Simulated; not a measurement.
# 4 H2O + 1 HF in a periodic box: molecular dynamics, part 2 of 3

Purpose: to see how the packed molecules move, order and perhaps react. The start is relaxed first. Runs: 300 steps of 0.5 fs under a Langevin thermostat at 400 K; 200 steps of 0.75 fs under a Nosé-Hoover thermostat at 400 K. The molecules were packed at random to 0.902 g/cm³.

DFT LDA, plane waves, PAW, scalar-relativistic, no spin polarisation. The steps go on from the part before.

## 6. The trajectory

One step in 16; energies are changes from step 0; msd is the mean square displacement from the start, the centre of mass held:

| time (fs) | T (K) | potential energy change (meV/atom) | msd H (Å²) | msd F (Å²) | msd O (Å²) |
| --- | --- | --- | --- | --- | --- |
| 0.0 | 371 | 0.0 | 0.000 | 0.000 | 0.000 |
| 8.0 | 239 | 19.1 | 0.021 | 0.000 | 0.002 |
| 16.0 | 244 | 23.6 | 0.041 | 0.002 | 0.007 |
| 24.0 | 273 | 20.4 | 0.055 | 0.007 | 0.015 |
| 32.0 | 254 | 22.9 | 0.064 | 0.011 | 0.023 |
| 40.0 | 322 | 19.2 | 0.074 | 0.012 | 0.032 |
| 48.0 | 277 | 30.6 | 0.096 | 0.018 | 0.046 |
| 56.0 | 358 | 27.1 | 0.135 | 0.033 | 0.063 |
| 64.0 | 418 | 26.7 | 0.219 | 0.059 | 0.079 |
| 72.0 | 365 | 39.6 | 0.265 | 0.095 | 0.100 |
| 80.0 | 355 | 29.3 | 0.306 | 0.144 | 0.113 |
| 88.0 | 413 | 29.8 | 0.327 | 0.195 | 0.135 |
| 96.0 | 288 | 39.8 | 0.356 | 0.235 | 0.157 |
| 104.0 | 231 | 38.9 | 0.392 | 0.268 | 0.155 |
| 112.0 | 230 | 34.4 | 0.332 | 0.293 | 0.163 |
| 120.0 | 292 | 27.5 | 0.260 | 0.347 | 0.170 |
| 128.0 | 319 | 32.3 | 0.215 | 0.345 | 0.175 |
| 136.0 | 412 | 30.7 | 0.204 | 0.309 | 0.183 |
| 144.0 | 350 | 39.2 | 0.237 | 0.293 | 0.194 |
| 150.0 | 364 | 39.8 | 0.239 | 0.273 | 0.207 |

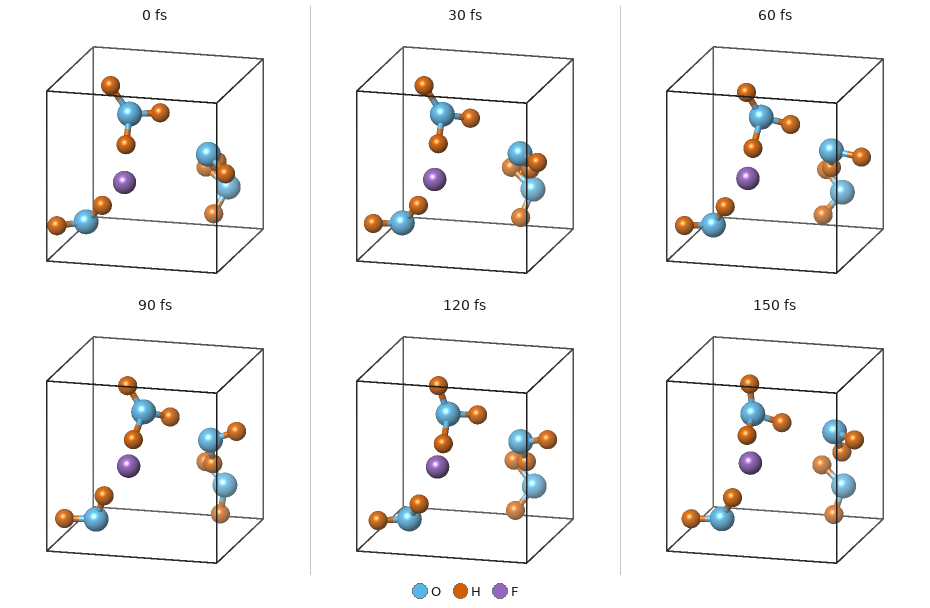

The system at six times, viewed slightly off an axis. Each atom of the cell is drawn once. Atoms are followed across the cell's faces. Sticks are the contacts of the first frame, kept unless stretched by 40 %.

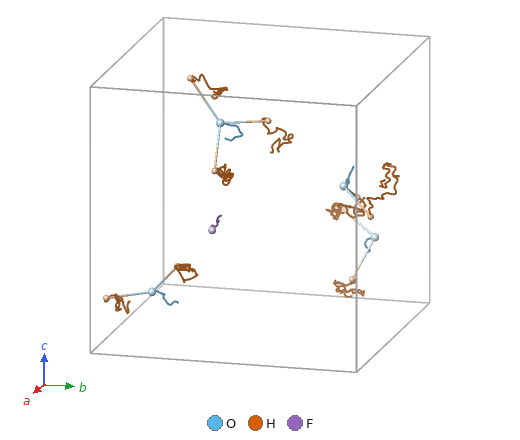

The track of every atom over the whole run, drawn from its starting place (pale balls).

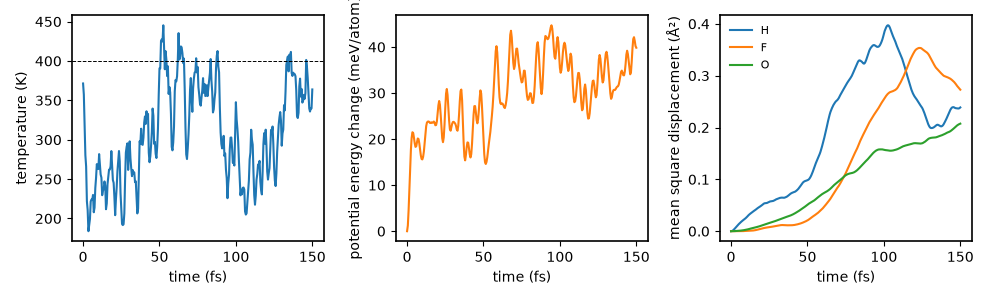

Traces against time; each panel has its own scale. The dashed line is the set temperature.

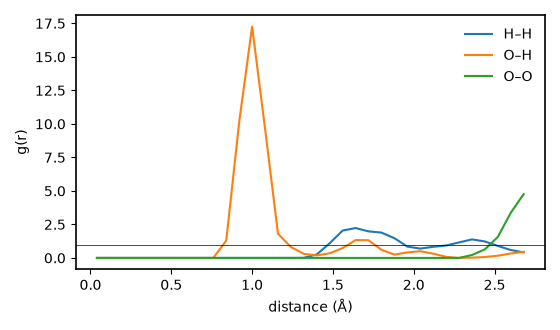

Pair distribution functions over the second half of the run, in bins of 0.08 Å, lightly smoothed, out to 2.8 Å.

First peaks of g(r) (not always the tallest), and, where a minimum follows, the mean number of second-named atoms round a first-named one up to the next minimum:

| pair | peak (Å) | height | minimum (Å) | neighbours |
| --- | --- | --- | --- | --- |
| H–H | 1.64 | 2.2 | 2.04 | 1.8 |
| O–H | 1.00 | 17.3 | 1.40 | 2.3 |

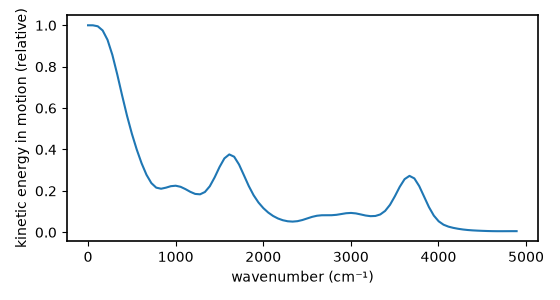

Power spectrum of the mass-weighted velocities; a run of 150 fs resolves no finer than about 440 cm⁻¹.

## 7. Snapshots as a file

Positions (Å) and forces (eV/Å):

```xyz
14
Lattice="5.533 0.000 0.000 0.000 5.533 0.000 0.000 0.000 5.533" Properties=species:S:1:pos:R:3:forces:R:3 pbc="T T T" time_fs=21.5 T=224 dE=0.3843
O     2.509    4.377    2.944    1.543    0.874    0.398
H     3.215    5.097    2.832   -1.457   -1.209    0.045
H     1.778    4.581    2.319   -0.336    0.007   -0.248
O     0.294    4.252    1.238   -0.597   -0.745    1.120
H     0.726    4.008    0.421    0.330   -0.111   -0.743
H     0.035    3.329    1.716    0.091    1.455   -0.248
O     3.551    2.103    4.325   -2.998    1.146    1.208
H     3.650    1.506    5.279    0.749    0.157   -0.004
H     2.825    2.830    4.287    1.428   -1.112   -0.404
O     4.003    0.941    0.857   -0.111   -0.592    0.172
H     4.371    1.563    1.581    0.206   -0.054   -0.076
H     4.571    0.118    0.876    0.003    0.089   -0.044
F     5.086    2.317    2.612    0.345   -0.003   -0.622
H     4.235    2.250    3.577    0.804    0.098   -0.555
14
Lattice="5.533 0.000 0.000 0.000 5.533 0.000 0.000 0.000 5.533" Properties=species:S:1:pos:R:3:forces:R:3 pbc="T T T" time_fs=43.0 T=284 dE=0.3095
O     2.404    4.421    2.952   -0.614   -1.263    0.284
H     2.856    5.248    2.860    0.641    1.176   -0.077
H     1.700    4.432    2.247   -0.182   -0.121   -0.029
O     0.315    4.207    1.175   -0.286   -0.131    0.554
H     0.614    3.737    0.385    0.105   -0.031   -0.219
H    -0.037    3.450    1.817    0.178    0.718   -0.544
O     3.404    2.231    4.272    0.285    0.276    0.421
H     3.553    1.679    5.314    0.340    0.401   -0.474
H     2.851    3.061    4.109    0.385   -0.499   -0.118
O     3.971    1.027    0.826   -0.139   -1.437   -1.530
H     4.422    1.631    1.494    0.523   -0.241    0.475
H     4.495    0.172    0.579   -0.427    1.497    1.066
F     5.067    2.387    2.609    0.235   -0.118   -0.010
H     4.304    2.351    3.628   -1.045   -0.227    0.201
14
Lattice="5.533 0.000 0.000 0.000 5.533 0.000 0.000 0.000 5.533" Properties=species:S:1:pos:R:3:forces:R:3 pbc="T T T" time_fs=64.5 T=417 dE=0.3832
O     2.239    4.379    2.982    0.370    0.050    0.627
H     2.174    5.352    2.970    0.223   -0.147    0.186
H     1.615    4.093    2.276   -0.469   -0.041   -0.500
O     0.321    4.217    1.105   -0.170   -1.393   -1.308
H     0.473    3.656    0.262   -0.251    1.227    1.570
H    -0.171    3.552    1.722    0.406    0.186   -0.098
O     3.286    2.394    4.152   -1.286    1.648    0.231
H     3.598    2.140    5.081   -0.077   -0.576    0.009
H     2.837    3.368    3.940    0.226   -1.114    0.052
O     4.048    1.026    0.772    0.387    0.655    0.771
H     4.357    1.637    1.541    0.058   -0.990   -0.663
H     4.581    0.181    0.867   -0.125    0.628   -0.185
F     5.104    2.446    2.695   -0.157    0.069   -0.401
H     4.104    2.415    3.484    0.866   -0.200   -0.290
14
Lattice="5.533 0.000 0.000 0.000 5.533 0.000 0.000 0.000 5.533" Properties=species:S:1:pos:R:3:forces:R:3 pbc="T T T" time_fs=85.5 T=339 dE=0.5746
O     2.068    4.300    2.936    0.349    2.180    1.521
H     1.990    5.286    3.247    0.094   -2.481   -1.054
H     1.568    4.170    2.098   -0.577    0.330   -0.315
O     0.217    4.255    1.012   -0.016    0.605    0.625
H     0.100    4.001    0.108    0.220   -0.247   -1.717
H    -0.179    3.483    1.478   -0.129   -0.453    1.218
O     3.276    2.461    4.053   -0.910   -1.221    1.845
H     3.344    1.883    4.933    0.272    0.952   -0.720
H     2.614    3.197    3.765   -0.237    0.224   -0.013
O     4.129    1.115    0.711   -0.524    1.069    0.091
H     4.438    1.571    1.568    0.100   -0.480   -0.654
H     4.447    0.195    0.703    0.415   -0.225    0.389
F     5.207    2.494    2.777   -0.304   -0.230   -0.799
H     4.138    2.477    3.456    1.248   -0.023   -0.416
14
Lattice="5.533 0.000 0.000 0.000 5.533 0.000 0.000 0.000 5.533" Properties=species:S:1:pos:R:3:forces:R:3 pbc="T T T" time_fs=107.0 T=207 dE=0.5398
O     1.944    4.267    2.837    0.121   -3.411   -0.674
H     2.109    5.057    3.252    0.798    3.390    1.746
H     1.343    4.449    2.093   -0.532   -0.218   -0.873
O     0.085    4.237    0.939   -0.272   -0.020   -0.795
H     0.019    3.794    0.056    0.283    0.350    0.643
H    -0.140    3.530    1.616   -0.150   -0.317    0.411
O     3.275    2.359    4.005   -0.674    0.425    0.026
H     3.350    2.130    4.997    0.182   -0.197   -0.402
H     2.586    3.025    3.577    0.325   -0.120    0.506
O     4.170    1.207    0.669   -0.708    0.229   -0.776
H     4.730    1.637    1.350    0.104   -0.162    0.683
H     4.276    0.229    0.708    0.463    0.280    0.214
F     5.289    2.506    2.765   -0.430    0.055   -0.249
H     4.237    2.477    3.504    0.490   -0.283   -0.460
14
Lattice="5.533 0.000 0.000 0.000 5.533 0.000 0.000 0.000 5.533" Properties=species:S:1:pos:R:3:forces:R:3 pbc="T T T" time_fs=128.5 T=328 dE=0.4579
O     1.967    4.302    2.928    0.926    1.010    0.591
H     2.388    5.209    2.946   -0.535   -1.070   -0.061
H     1.430    4.271    2.105   -0.350   -0.017   -0.223
O    -0.013    4.154    0.885    0.537   -0.137   -0.593
H     0.294    3.623    0.107   -0.304    0.465    0.568
H    -0.182    3.487    1.624   -0.006   -0.072    0.242
O     3.237    2.223    3.907   -0.285    0.411    0.438
H     3.547    1.951    4.841   -0.273   -0.156    0.697
H     2.632    3.042    3.824    0.069   -0.157   -0.357
O     4.082    1.274    0.714   -1.025   -0.372   -1.825
H     4.452    1.838    1.411    0.931   -0.233    0.840
H     4.553    0.423    0.533    0.242    0.323    0.788
F     5.315    2.497    2.812   -0.712    0.245   -0.463
H     4.167    2.470    3.422    0.786   -0.241   -0.641
14
Lattice="5.533 0.000 0.000 0.000 5.533 0.000 0.000 0.000 5.533" Properties=species:S:1:pos:R:3:forces:R:3 pbc="T T T" time_fs=150.0 T=364 dE=0.5577
O     2.049    4.434    3.217    0.233    0.789   -0.936
H     2.645    5.244    3.167   -0.877   -1.039    0.095
H     1.451    4.505    2.408    0.416   -0.229    0.692
O    -0.026    4.156    0.898   -0.269    1.019    1.212
H     0.218    3.908    0.013    0.292   -0.581   -0.913
H    -0.275    3.378    1.462    0.276    0.096    0.026
O     3.204    2.083    3.935   -0.519   -0.116   -0.955
H     3.247    1.994    4.909    0.258   -0.225    1.147
H     2.733    2.904    3.582   -0.308    0.347    0.336
O     4.062    1.318    0.687   -0.641    0.273   -0.581
H     4.402    1.750    1.493    0.405   -0.130    0.520
H     4.310    0.378    0.685    0.419   -0.405    0.253
F     5.183    2.548    2.880    0.021   -0.268   -0.576
H     4.256    2.187    3.515    0.293    0.470   -0.320
```

On run 1: Against a set 400 K the second half averages 316 K with a spread of 55 K (in equilibrium 14 atoms would scatter by about 87 K, over a far longer run). Over the second half H atoms stand 0.5 Å (root mean square) from where they began, and the farthest move is 1.3 Å.

## 8. Run 2

200 steps of 0.75 fs under a Nosé-Hoover thermostat at 400 K, starting from the last frame of an earlier run, at rest.

The input, input.yaml:

```yaml
accuracy: low
crystal:
  lattice:
    - [5.533133, 0.0, 0.0]
    - [0.0, 5.533133, 0.0]
    - [0.0, 0.0, 5.533133]
  atoms:
    - { symbol: O, position: [0.37035104, 0.80135572, 0.58143608] }
    - { symbol: H, position: [0.47802479, 0.94773887, 0.57244019] }
    - { symbol: H, position: [0.26216432, 0.81421583, 0.43520909] }
    - { symbol: O, position: [-0.00462185, 0.75118068, 0.16221488] }
    - { symbol: H, position: [0.03937587, 0.70621227, 0.00238262] }
    - { symbol: H, position: [-0.0496353, 0.61057626, 0.26428536] }
    - { symbol: O, position: [0.57915325, 0.37644283, 0.71114676] }
    - { symbol: H, position: [0.5868936, 0.36035584, 0.88719677] }
    - { symbol: H, position: [0.49396625, 0.52477241, 0.64740542] }
    - { symbol: O, position: [0.73407702, 0.23819872, 0.1241807] }
    - { symbol: H, position: [0.79556297, 0.31627797, 0.2698959] }
    - { symbol: H, position: [0.77887566, 0.06831692, 0.12374661] }
    - { symbol: F, position: [0.93677506, 0.46049391, 0.52053379] }
    - { symbol: H, position: [0.76918872, 0.39519349, 0.6351967] }
basis:
  ecutwfc: 420.0
kpoints:
  mp_grid: { grid: [1, 1, 1] }
hamiltonian:
  xc: lda
scf:
  occupations: { method: fermi_dirac, width: 0.02 }
  lower_state_search: "off"
md:
  timestep: 0.75
  n_steps: 200
  ensemble: nvt_nose_hoover
  temperature: 400.0
  initial_velocities: zero
  seed: 45128
  nose_hoover: { tau: 100.0, chain_length: 1 }
```

The run is started by

```sh
$ dft run input.yaml --threads 1 --pin off --max-ram 3072MiB --backend cpu --events-out ev --progress --plain --runs-dir out
```

The program printed, shortened:

```text
Warning: md: disabling space-group detection — thermal motion breaks the input geometry's symmetry, so no spatial operation reduces the k-mesh or symmetrises the density; time reversal is kept, so that k and −k are solved as one point where they differ and the mesh holds both, and exact [...]
Warning: RAYON_NUM_THREADS=1 ignored (pool sized by the plan → 1); use --threads N
[...]
Pseudopotentials: kind: paw
Pseudopotential: O, paw, valence charge 6, recommended cutoff 420 eV (normal), O.paw
Pseudopotential: H, paw, valence charge 1, recommended cutoff 420 eV (normal), H.paw
[...]
md step     8: t =     6.00 fs  T =    97.4 K  F+E_penalty+E_count = -3156.99999107 eV  E_kin = 0.163707 eV  conserved = -3156.83662979 eV  (4 SCF iters)
[...]
md step    12: t =     9.00 fs  T =   122.7 K  F+E_penalty+E_count = -3157.04025319 eV  E_kin = 0.206148 eV  conserved = -3156.83521721 eV  (4 SCF iters)
[...]
md step    15: t =    11.25 fs  T =   155.8 K  F+E_penalty+E_count = -3157.09675301 eV  E_kin = 0.261854 eV  conserved = -3156.83684913 eV  (4 SCF iters)
md step    16: t =    12.00 fs  T =   164.4 K  F+E_penalty+E_count = -3157.11104295 eV  E_kin = 0.276322 eV  conserved = -3156.83703689 eV  (4 SCF iters)
```

## 9. The log goes on: dynamics from the last frame of the run before

Output, continued, shortened:

```text
md step    17: t =    12.75 fs  T =   165.8 K  F+E_penalty+E_count = -3157.11216052 eV  E_kin = 0.278604 eV  conserved = -3156.83626824 eV  (4 SCF iters)
[...]
md step    31: t =    23.25 fs  T =   157.0 K  F+E_penalty+E_count = -3157.08877598 eV  E_kin = 0.263769 eV  conserved = -3156.83514529 eV  (5 SCF iters)
[...]
  atom   4  O      0.25716250    -1.06296064    -0.38927921
  atom   5  H     -0.57964935     0.63746450     0.55468580
  atom   6  H      0.21542900     0.31772925    -0.27167684
  atom   7  O     -0.25575705     0.01705647    -0.65829222
  atom   8  H     -0.59102241     0.30221897     0.58326944
[...]
--- MD trajectory: 200 steps, t = 0.0 → 150.0 fs ---
  final state: T = 377.6 K   F+E_penalty+E_count = -3157.05124006 eV   E_kin = 0.634540 eV
  conserved energy: peak-to-peak 4.167e-3 eV (2.976e-4 eV/atom) over 150.0 fs
```

Run time: 61 s. Hardware: 1 thread of Arm Neoverse V2, shared host; peak memory 0.28 GiB.

## 10. Frames and traces

The trajectory, every 11 steps (energies from step 0); msd is the mean square displacement from the start, the centre of mass held:

| time (fs) | T (K) | potential energy change (meV/atom) | conserved energy change (meV/atom) | msd F (Å²) | msd H (Å²) | msd O (Å²) |
| --- | --- | --- | --- | --- | --- | --- |
| 0.0 | 0 | 0.0 | 0.00 | 0.000 | 0.000 | 0.000 |
| 8.2 | 125 | -15.1 | -0.17 | 0.000 | 0.009 | 0.000 |
| 16.5 | 178 | -21.3 | -0.22 | 0.002 | 0.054 | 0.001 |
| 24.8 | 184 | -21.5 | -0.21 | 0.009 | 0.104 | 0.005 |
| 33.0 | 252 | -28.9 | -0.21 | 0.026 | 0.118 | 0.015 |
| 41.2 | 279 | -30.8 | -0.17 | 0.055 | 0.118 | 0.032 |
| 49.5 | 348 | -37.6 | -0.10 | 0.102 | 0.132 | 0.058 |
| 57.8 | 353 | -36.3 | -0.07 | 0.168 | 0.181 | 0.093 |
| 66.0 | 359 | -35.3 | -0.17 | 0.259 | 0.233 | 0.136 |
| 74.2 | 417 | -40.3 | -0.24 | 0.383 | 0.239 | 0.188 |
| 82.5 | 400 | -36.0 | -0.19 | 0.546 | 0.251 | 0.246 |
| 90.8 | 371 | -30.3 | -0.13 | 0.734 | 0.312 | 0.301 |
| 99.0 | 388 | -30.2 | -0.08 | 0.919 | 0.434 | 0.359 |
| 107.2 | 409 | -30.6 | -0.07 | 1.115 | 0.567 | 0.416 |
| 115.5 | 327 | -18.7 | -0.11 | 1.338 | 0.669 | 0.473 |
| 123.8 | 364 | -21.4 | -0.16 | 1.590 | 0.663 | 0.531 |
| 132.0 | 421 | -25.9 | -0.17 | 1.869 | 0.586 | 0.575 |
| 140.2 | 372 | -17.5 | -0.11 | 2.123 | 0.529 | 0.604 |
| 148.5 | 390 | -17.4 | -0.16 | 2.307 | 0.581 | 0.619 |
| 150.0 | 378 | -15.5 | -0.14 | 2.331 | 0.591 | 0.622 |

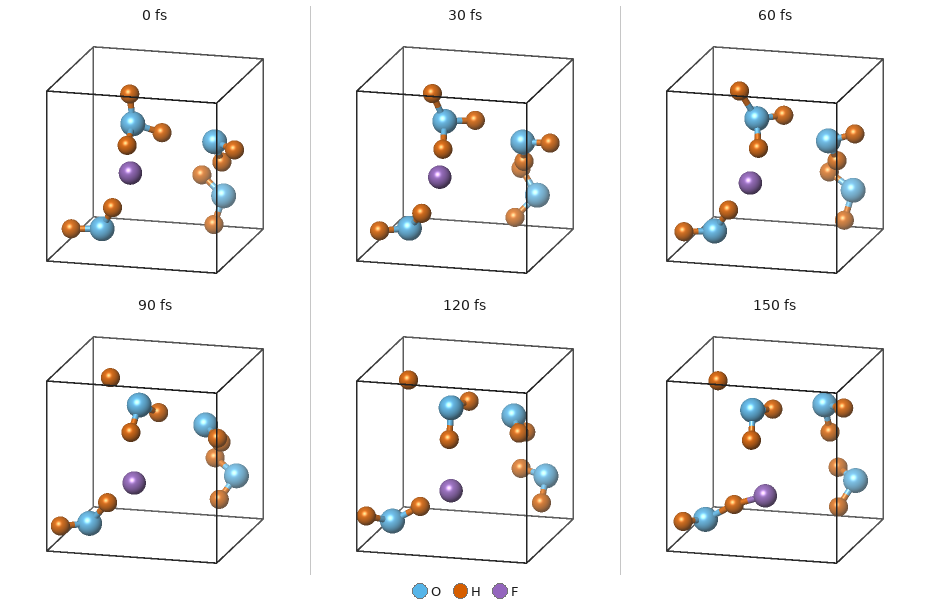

The system at six times, viewed slightly off an axis. Each atom of the cell is drawn once. Atoms are followed across the cell's faces. Sticks join atoms within a bonding distance in each frame.

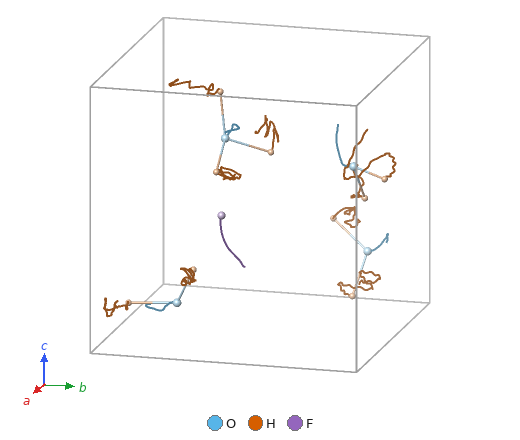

The track of every atom over the whole run, drawn from its starting place (pale balls).

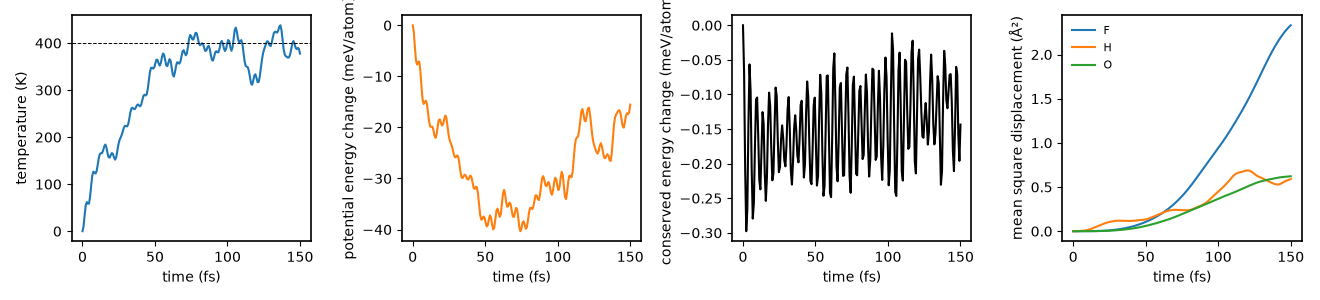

Traces against time; each panel has its own scale. The dashed line is the set temperature.

Bonds that form or break, judged by distance (formed within 1.15 times the sum of covalent radii and held on average over 12 fs, broken when stretched by half; pairs already stretched at the start don't count as bonds):

| time (fs) | bond | event |
| --- | --- | --- |
| 82.5 | H8–O10 | forms |
| 108.8 | O7–H8 | breaks |

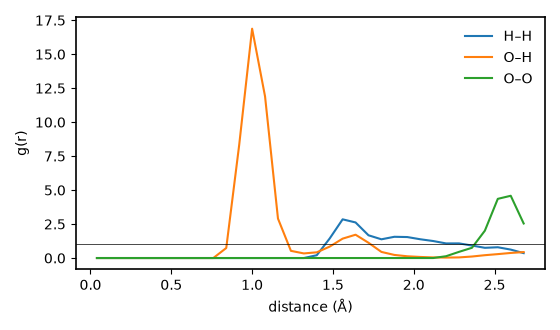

Pair distribution functions over the second half of the run, in bins of 0.08 Å, lightly smoothed, out to 2.8 Å.

First peaks of g(r) (not always the tallest), and, where a minimum follows, the mean number of second-named atoms round a first-named one up to the next minimum:

| pair | peak (Å) | height | minimum (Å) | neighbours |
| --- | --- | --- | --- | --- |
| H–H | 1.56 | 2.8 | - | - |
| O–H | 1.00 | 16.9 | 1.32 | 2.3 |

(Continued in part 3 of 3.)
